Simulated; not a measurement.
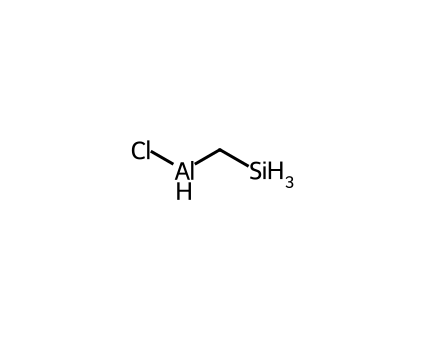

The picture comes from a calculation with the program.

Question: Give its SMILES.

Answer: [SiH3][CH2][AlH][Cl]

Question: Give the formula, hydrogens included.

Answer: CH6AlClSi.

Question: An optimisation with PBE-D4/def2-SVP gave a structure of which point group?

Answer: C1. Other conformers may differ.

Timing: the run behind this (10 atoms in its input) took 48 s on 2 threads of Intel Xeon Platinum 8259CL. The host was shared, so the time is rough. The program was a development build.
